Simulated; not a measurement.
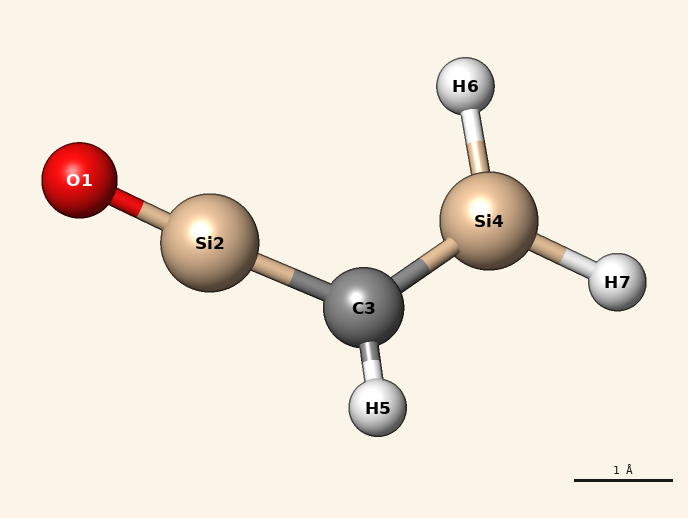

The atoms are numbered. The species has charge +1 and is a spin singlet. Computed geometry: PBE0-D4/def2-TZVP optimisation. No frequency run is at hand to confirm it as a minimum.

Give these bond angles: O1–Si2–C3, Si2–C3–Si4, Si2–C3–H5, Si4–C3–H5, C3–Si4–H6, C3–Si4–H7, H6–Si4–H7.

```tsv
angle	degrees
O1–Si2–C3	176.9
Si2–C3–Si4	122.8
Si2–C3–H5	115.8
Si4–C3–H5	121.4
C3–Si4–H6	119.5
C3–Si4–H7	120.0
H6–Si4–H7	120.5
```

Time and hardware: the PBE0-D4/def2-TZVP run behind this (7 atoms in its input) took 24 s of wall time on 2 threads of Arm Neoverse V1. The host was shared, and the program was a development build.
